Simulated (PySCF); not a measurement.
# C₄H₂FNO: magnetic properties

Wanted: magnetic properties for C₄H₂FNO (`N#CCC(F)=C=O`).

Programs: PySCF 2.14.0, with routines of our own; each step states its level. All values are computed. Atoms count from 0.

### Step 1. The system as given

9 atoms, charge 0, multiplicity 1; geometry from: GFN2-xTB.

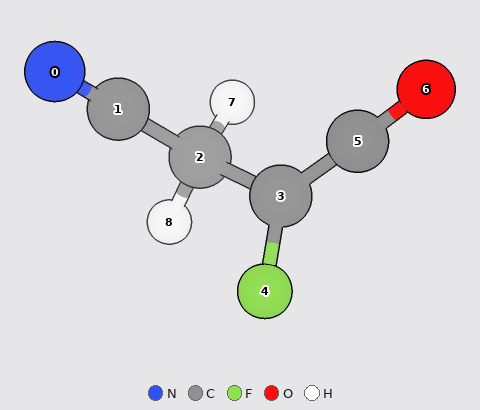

The starting geometry (nitrogen blue, carbon grey, fluorine green, oxygen red, hydrogen white).

### Step 2. Magnetic properties: GIAO KT3/aug-pcSseg-1

The job: settings as JSON, then the geometry in Å.

```
{"job": {"kind": "mag", "xc": "KT3", "basis": "aug-pcSseg-1", "isotopologues": 2}, "charge": 0, "multiplicity": 1}
N     -1.700587     2.025751     0.347405
C     -1.283329     0.992977     0.097433
C     -0.728345    -0.309283    -0.206775
C      0.666188    -0.436549     0.359358
F      0.737966    -0.859411     1.652518
C      1.741580    -0.079446    -0.288296
O      2.653162     0.201702    -0.951081
H     -0.718453    -0.450901    -1.290131
H     -1.354620    -1.078846     0.254389
```

Method: GIAO KT3/aug-pcSseg-1 magnetisability, rotational g tensor and spin-rotation constants, non-relativistic, gas phase.

Run with:

```
> OMP_NUM_THREADS=1 python excited_run.py task.json out
```

One launch serves the whole session: the jobs run in the order shown.

The log of the run:

```text
coarse grid: 8824 points
cycle   1  E = -388.5743804264  dE =  1.200e+00  |g| = 9.789e-01  |ddm| = 5.101e+00
cycle   2  E = -387.0498610277  dE =  1.525e+00  |g| = 2.843e+00  |ddm| = 3.889e+00
cycle   3  E = -388.7032044958  dE = -1.653e+00  |g| = 4.692e-01  |ddm| = 3.421e+00
cycle   4  E = -388.7465324735  dE = -4.333e-02  |g| = 2.069e-01  |ddm| = 9.112e-01
cycle   5  E = -388.7550043165  dE = -8.472e-03  |g| = 5.630e-02  |ddm| = 3.404e-01
cycle   6  E = -388.7556130703  dE = -6.088e-04  |g| = 2.891e-02  |ddm| = 1.017e-01
cycle   7  E = -388.7557735779  dE = -1.605e-04  |g| = 9.888e-03  |ddm| = 3.307e-02
cycle   8  E = -388.7557964525  dE = -2.287e-05  |g| = 1.775e-03  |ddm| = 1.348e-02
cycle   9  E = -388.7557970820  dE = -6.296e-07  |g| = 5.904e-04  |ddm| = 3.793e-03
final grid: 89384 points
cycle  10  E = -388.8220000187  dE = -1.529e-04  |g| = 3.054e-02  |ddm| = 2.339e-01
cycle  11  E = -388.8212314278  dE =  7.686e-04  |g| = 7.069e-02  |ddm| = 1.013e-01
cycle  12  E = -388.8221012040  dE = -8.698e-04  |g| = 1.516e-02  |ddm| = 8.313e-02
cycle  13  E = -388.8221503607  dE = -4.916e-05  |g| = 1.809e-03  |ddm| = 1.616e-02
cycle  14  E = -388.8221508566  dE = -4.959e-07  |g| = 9.888e-04  |ddm| = 3.165e-03
cycle  15  E = -388.8221510560  dE = -1.993e-07  |g| = 3.199e-04  |ddm| = 1.167e-03
cycle  16  E = -388.8221510768  dE = -2.085e-08  |g| = 9.679e-05  |ddm| = 3.990e-04
cycle  17  E = -388.8221510786  dE = -1.806e-09  |g| = 3.325e-05  |ddm| = 1.694e-04
cycle  18  E = -388.8221510789  dE = -3.157e-10  |g| = 6.655e-06  |ddm| = 7.134e-05
converged SCF energy = -388.8221510789

Magnetisability tensor (1e-30 J/T^2)
     -630.34       98.30      -78.29
       98.30     -812.41      -15.59
      -78.29      -15.59     -749.23
isotropic -730.66   principal values    -858.70   -777.48   -555.79
isotropic susceptibility -44.001 1e-6 cm^3/mol

Inertial axes            a          b          c
rot. const./GHz      4.1957     1.7965     1.4386
chi total           -42.781    -43.237    -45.986
chi diamagnetic    -331.266   -684.681   -823.525
chi paramagnetic    288.485    641.444    777.539
quadrupole/D A       -9.742      1.748      7.994
g nuclear            0.5188     0.5147     0.5035
g electronic        -0.5686    -0.5414    -0.5255
g total             -0.0499    -0.0267    -0.0220

Spin-rotation constants (kHz, H = +C I.J)
atom  isotope        aa         bb         cc
  0    14N        0.500      0.330      0.201
  4    19F       -3.893      1.648      0.533
  7     1H       -0.417     -0.097     -0.037
  8     1H       -0.388      0.000     -0.119
  1    13C*       0.911      0.680      0.368
  2    13C*       0.629      0.252      0.227
  3    13C*       1.782      0.385      0.362
  5    13C*       2.104      0.869      0.642
  6    17O*      -2.429     -0.858     -0.559
* in the singly substituted isotopologue

Isotopologues: g along a, b, c
2H    at 7,8               -0.0482    -0.0261    -0.0216
15N   at 0                 -0.0488    -0.0261    -0.0215
```

Run time: 46 s. Hardware: 1 thread of Intel Xeon 6975P-C, shared host; peak memory 0.62 GiB.

Key values:

```csv
quantity,value
magnetisability,-731·10⁻³⁰ J/T²
molar susceptibility,-44.0·10⁻⁶ cm³/mol
"rotational g (a, b, c)","-0.0499, -0.0267, -0.0220"
```

Orbitals, density, ELF and potential are computed afterwards from the orbital file.

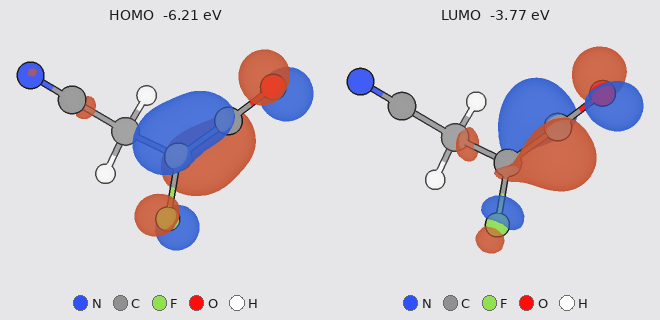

KT3/aug-pcSseg-1 orbitals near the gap, drawn at the value that encloses 70 % of each; the two colours are the two signs.

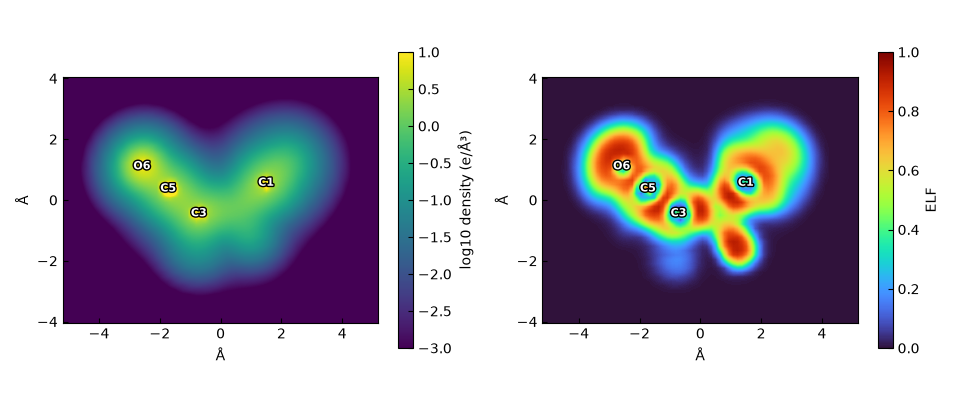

Density (left) and ELF (right) in a plane through or near 4 of the atoms.

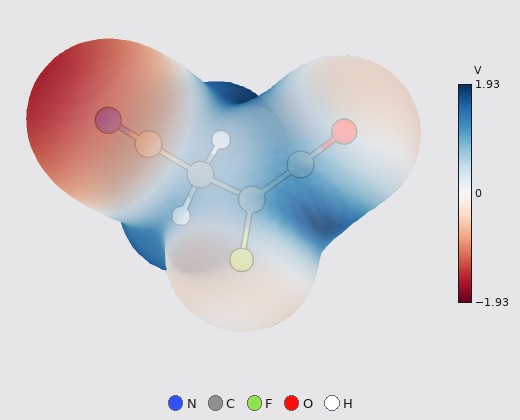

Electrostatic potential on the surface of density 0.002 e/bohr³; red is low, blue high. It runs from -1.52 V near N0 to 1.93 V near H7.

### Step 3. Magnetic properties: GIAO PBE0/3-21G in methanol

The job, as its differences from that of step 2:

```diff
@@ -1,2 +1,2 @@
-{"job": {"kind": "mag", "xc": "KT3", "basis": "aug-pcSseg-1", "isotopologues": 2}, "charge": 0, "multiplicity": 1}
+{"job": {"kind": "mag", "xc": "PBE0", "basis": "3-21G", "solvent": "methanol"}, "charge": 0, "multiplicity": 1}
 N     -1.700587     2.025751     0.347405
```

With the program's defaults for keys left out, this is: GIAO PBE0/3-21G magnetisability, non-relativistic, IEF-PCM methanol.

The log of the run:

```text
coarse grid: 8824 points
cycle   1  E = -380.6717701518  dE =  1.162e+00  |g| = 7.803e-01  |ddm| = 3.668e+00
cycle   2  E = -380.2064183899  dE =  4.654e-01  |g| = 1.739e+00  |ddm| = 2.505e+00
cycle   3  E = -380.7952294163  dE = -5.888e-01  |g| = 1.638e-01  |ddm| = 1.671e+00
cycle   4  E = -380.7995784863  dE = -4.349e-03  |g| = 5.621e-02  |ddm| = 2.242e-01
cycle   5  E = -380.8000564204  dE = -4.779e-04  |g| = 2.066e-02  |ddm| = 5.364e-02
cycle   6  E = -380.8001436187  dE = -8.720e-05  |g| = 5.077e-03  |ddm| = 1.936e-02
cycle   7  E = -380.8001485622  dE = -4.943e-06  |g| = 1.152e-03  |ddm| = 5.353e-03
final grid: 89384 points
cycle   8  E = -380.8439072093  dE = -1.493e-05  |g| = 9.297e-03  |ddm| = 1.879e-02
cycle   9  E = -380.8438573697  dE =  4.984e-05  |g| = 1.866e-02  |ddm| = 2.457e-02
cycle  10  E = -380.8439240437  dE = -6.667e-05  |g| = 1.549e-03  |ddm| = 1.672e-02
cycle  11  E = -380.8439244512  dE = -4.075e-07  |g| = 2.920e-04  |ddm| = 1.619e-03
cycle  12  E = -380.8439244635  dE = -1.229e-08  |g| = 1.464e-04  |ddm| = 3.381e-04
cycle  13  E = -380.8439244675  dE = -3.972e-09  |g| = 6.149e-05  |ddm| = 1.699e-04
cycle  14  E = -380.8439244682  dE = -7.154e-10  |g| = 7.853e-06  |ddm| = 5.662e-05
converged SCF energy = -380.8439244682

Magnetisability tensor (1e-30 J/T^2)
     -708.77       97.80      -97.21
       97.80     -838.37       -1.25
      -97.21       -1.25     -810.22
isotropic -785.78   principal values    -916.73   -824.24   -616.38
isotropic susceptibility -47.321 1e-6 cm^3/mol

Inertial axes            a          b          c
rot. const./GHz      4.1957     1.7965     1.4386
chi total           -46.671    -46.655    -48.637
chi diamagnetic    -330.791   -685.306   -825.037
chi paramagnetic    284.120    638.651    776.401
quadrupole/D A      -11.489      1.868      9.621
```

It took 4 s on 1 thread of Intel Xeon 6975P-C, shared host; peak memory 0.5 GiB.

From this job:

```csv
quantity,value
magnetisability,-786·10⁻³⁰ J/T²
molar susceptibility,-47.3·10⁻⁶ cm³/mol
```

### Step 4. Magnetic properties: GIAO BHandHLYP/ANO-RCC-VDZP

The job: settings as JSON, then the geometry in Å.

```
{"job": {"kind": "mag", "xc": "BHandHLYP", "basis": "ANO-RCC-VDZP", "scf": {"max_cycle": 77}}, "charge": 0, "multiplicity": 1}
N     -1.360470     1.620601     0.277924
C     -1.026663     0.794382     0.077946
C     -0.582676    -0.247426    -0.165420
C      0.532950    -0.349239     0.287486
F      0.590373    -0.687529     1.322014
C      1.393264    -0.063557    -0.230637
O      2.122530     0.161362    -0.760865
H     -0.574762    -0.360721    -1.032105
H     -1.083696    -0.863077     0.203511
```

Level: GIAO BHandHLYP/ANO-RCC-VDZP magnetisability, rotational g tensor and spin-rotation constants, non-relativistic, gas phase.

The log of the run:

```text
final grid: 89384 points
cycle   1  E = -382.1865638510  dE =  6.115e+00  |g| = 7.316e-01  |ddm| = 5.149e+00
cycle   2  E = -382.2231170687  dE = -3.655e-02  |g| = 6.368e-01  |ddm| = 1.734e+00
cycle   3  E = -382.2943093509  dE = -7.119e-02  |g| = 1.156e-01  |ddm| = 6.238e-01
cycle   4  E = -382.2967697158  dE = -2.460e-03  |g| = 3.271e-02  |ddm| = 1.341e-01
cycle   5  E = -382.2969844703  dE = -2.148e-04  |g| = 7.144e-03  |ddm| = 3.865e-02
cycle   6  E = -382.2969937959  dE = -9.326e-06  |g| = 1.972e-03  |ddm| = 7.877e-03
cycle   7  E = -382.2969946941  dE = -8.982e-07  |g| = 5.394e-04  |ddm| = 2.712e-03
cycle   8  E = -382.2969948082  dE = -1.141e-07  |g| = 2.019e-04  |ddm| = 1.184e-03
cycle   9  E = -382.2969948281  dE = -1.991e-08  |g| = 6.868e-05  |ddm| = 5.607e-04
cycle  10  E = -382.2969948316  dE = -3.492e-09  |g| = 3.639e-05  |ddm| = 2.501e-04
cycle  11  E = -382.2969948324  dE = -8.550e-10  |g| = 1.287e-05  |ddm| = 1.206e-04
converged SCF energy = -382.2969948324

Magnetisability tensor (1e-30 J/T^2)
     -623.00       47.65       -1.90
       47.65     -739.12       -5.02
       -1.90       -5.02     -686.86
isotropic -682.99   principal values    -756.41   -686.77   -605.80
isotropic susceptibility -41.131 1e-6 cm^3/mol

Inertial axes            a          b          c
rot. const./GHz      6.5558     2.8070     2.2479
chi total           -40.582    -41.630    -41.180
chi diamagnetic    -230.660   -458.305   -547.599
chi paramagnetic    190.077    416.675    506.419
quadrupole/D A       -8.133      1.700      6.433
g nuclear            0.5188     0.5147     0.5035
g electronic        -0.5854    -0.5495    -0.5348
g total             -0.0666    -0.0348    -0.0313

Spin-rotation constants (kHz, H = +C I.J)
atom  isotope        aa         bb         cc
  0    14N        0.581      0.358      0.224
  4    19F       -7.993      1.957     -1.139
  7     1H       -1.174     -0.313     -0.134
  8     1H       -1.121     -0.124     -0.346
  1    13C*       1.182      0.912      0.454
  2    13C*       0.461      0.033      0.145
  3    13C*       1.439      0.232      0.278
  5    13C*       2.174      0.851      0.764
  6    17O*      -2.356     -0.720     -0.552
* in the singly substituted isotopologue
```

It took 26 s on 1 thread of Intel Xeon 6975P-C, shared host; peak memory 0.53 GiB.

It converged, yet the result is unsound: all coordinates were scaled by 0.8.

### Step 5. Results

| quantity | value |
| --- | --- |
| magnetisability (step 2, GIAO KT3/aug-pcSseg-1) | -731·10⁻³⁰ J/T² |
| molar susceptibility (step 2, GIAO KT3/aug-pcSseg-1) | -44.0·10⁻⁶ cm³/mol |
| rotational g (a, b, c) (step 2, GIAO KT3/aug-pcSseg-1) | -0.0499, -0.0267, -0.0220 |
| surface potential, least and greatest | -1.52 V and 1.93 V |
| runs | 0 failed, 1 ended on unsound input |

In words: At KT3/aug-pcSseg-1, counted by nearest atom on the grid, the HOMO lies on C3 39 %; O6 22 %, the LUMO on C5 45 %; O6 28 %. Vibrational averaging and real surroundings are missing from these values.
